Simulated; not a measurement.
C8H20N4O2Ti (cis-Ti(OMe)2(fmdMe)2) (charge −1, doublet)

| atom | x (Å) | y (Å) | z (Å) |
| --- | --- | --- | --- |
| Ti | 0.6700 | -0.1969 | 0.2807 |
| O | 0.4297 | -0.4827 | 2.1652 |
| C | -0.4507 | 0.1614 | 3.0078 |
| H | -0.1249 | 1.2038 | 3.2847 |
| H | -0.5783 | -0.3838 | 3.9854 |
| H | -1.4790 | 0.2729 | 2.5684 |
| O | 2.4940 | 0.2635 | 0.3760 |
| C | 3.1758 | 0.8441 | 1.4253 |
| H | 2.7497 | 0.5498 | 2.4206 |
| H | 3.1658 | 1.9693 | 1.3906 |
| H | 4.2619 | 0.5527 | 1.4306 |
| N | -1.5237 | 0.2703 | -0.0554 |
| C | -2.7704 | -0.2790 | -0.4673 |
| C | -1.2069 | 1.5393 | -0.2837 |
| N | 0.0686 | 1.8387 | -0.0464 |
| C | 0.6044 | 3.1465 | -0.2360 |
| H | -2.6538 | -0.9851 | -1.3320 |
| H | -3.5113 | 0.4995 | -0.7893 |
| H | -3.2518 | -0.8756 | 0.3444 |
| H | -1.9393 | 2.2920 | -0.6916 |
| H | 0.9047 | 3.6335 | 0.7259 |
| H | -0.1166 | 3.8416 | -0.7386 |
| H | 1.5279 | 3.1143 | -0.8598 |
| N | 0.2971 | -2.2442 | -0.2566 |
| C | -0.1035 | -3.4918 | 0.3087 |
| C | 0.0975 | -1.9391 | -1.5389 |
| N | 0.4852 | -0.7292 | -1.9119 |
| C | 0.0671 | -0.1777 | -3.1587 |
| H | 0.7639 | -4.1599 | 0.5447 |
| H | -0.7860 | -4.0769 | -0.3610 |
| H | -0.6333 | -3.3270 | 1.2742 |
| H | -0.4595 | -2.6332 | -2.2336 |
| H | -0.7018 | 0.6249 | -3.0182 |
| H | -0.3856 | -0.9385 | -3.8480 |
| H | 0.9130 | 0.3025 | -3.7061 |

Geometry: PBE-D4/def2-SVP; the highest occupied orbital lies above zero, a sign that basis and functional describe the outermost electron poorly.

The calculation used UKS PBE0-D4/def2-TZVP.

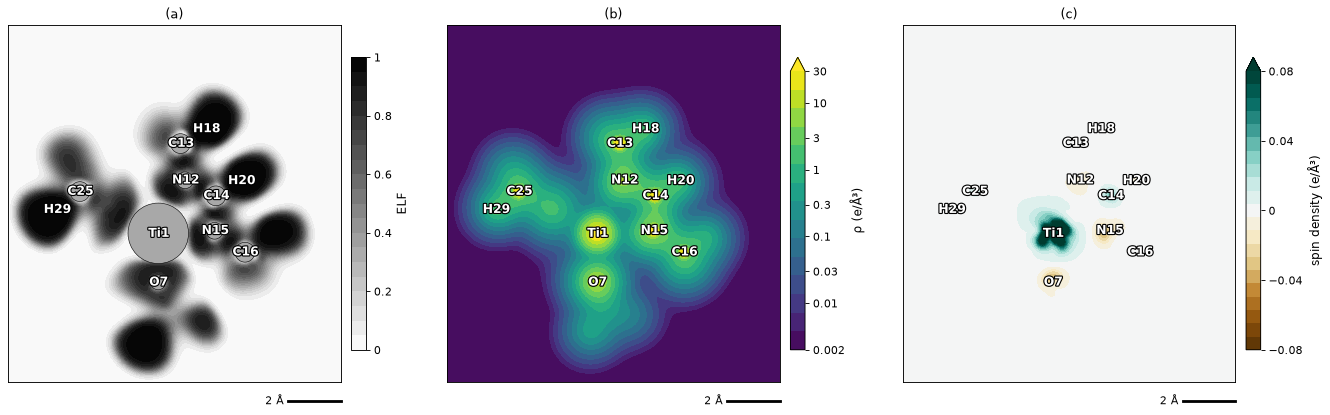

Figure 1. (a) electron localisation function; (b) total electron density; (c) spin density on the plane of atoms Ti1, C14 and N15. Grey discs cover the atomic cores in the ELF map.

Q: Read the bonding off the picture.

A: The section cuts through Ti, O, N, C and H sites. C–N (1.33 Å): the density is about 2.5 e/Å³ at the midpoint; the ELF peaks at about 0.90 between the atoms, as expected for localised, covalent bonding. Ti–O (1.88 Å): ρ is about 0.82 e/Å³ halfway; the ELF peaks at about 0.85 in the valence shell of O, 0.6 Å from its nucleus, and is about 0.25 at the midpoint. Ti–N (2.15 Å): ρ at the midpoint is about 0.46 e/Å³; the ELF peaks at about 0.90 in the valence shell of N, 0.7 Å from its nucleus, and is about 0.20 at the midpoint. C–H (1.12 Å): the density is about 1.9 e/Å³ at the midpoint; the ELF climbs to about 1 towards the hydrogen, as it does in any bond to H; a covalent bond by its length. C–N (1.42 Å): ρ at the midpoint is about 2 e/Å³; the ELF peaks at about 0.90 between the atoms (a covalent bond). The unpaired spin (1 electron) lies mostly on Ti1 (about 0.9), in electrons by Hirshfeld's partition.

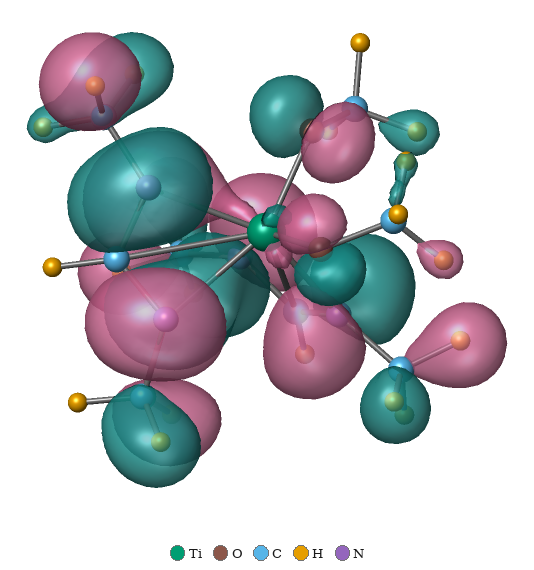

Figure 2. The HOMO−1 (β) at ±0.05 Å⁻³ᐟ² (teal and pink are the two phases), seen at a tilt.

Q: Where does this orbital lie, and at what energy?

A: It lies mainly on N24 (about 20 %), N27 (about 20 %), N15 (about 10 %) and N12 (about 10 %). Its energy is −2.04 eV.

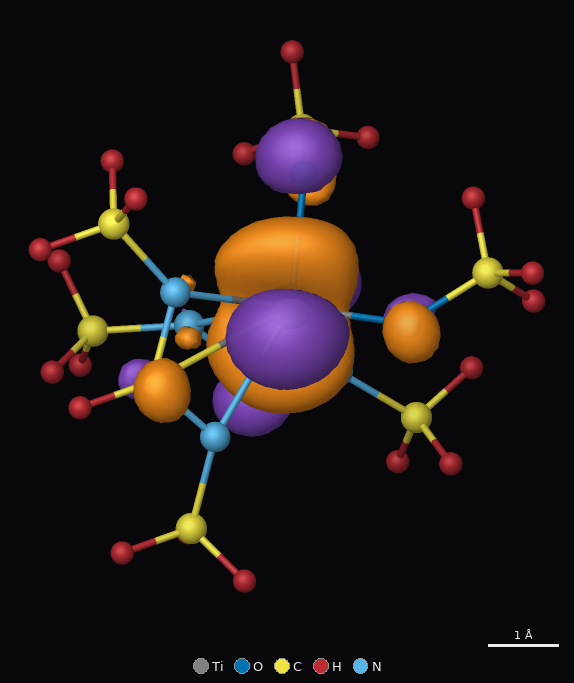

Figure 3. The HOMO (α) at ±0.1 Å⁻³ᐟ² (orange and purple are the two phases), seen at a tilt.

Q: What is the character of this orbital?

A: By Hirshfeld shares it lies mainly on Ti1 (about 75 %). Its energy is 0.24 eV.

The PBE0-D4/def2-TZVP single point behind this (35 atoms in its input) took 4.9 s (wall time) on one NVIDIA H100 GPU, with 2 threads of AMD EPYC 7R13. Command: `dft run in.yaml --threads 2 --pin off --events-out ev --progress --plain --max-ram 31744MiB --backend cuda --devices 0, --max-vram 18GiB`. The host and GPU were shared, and the program was a development build.
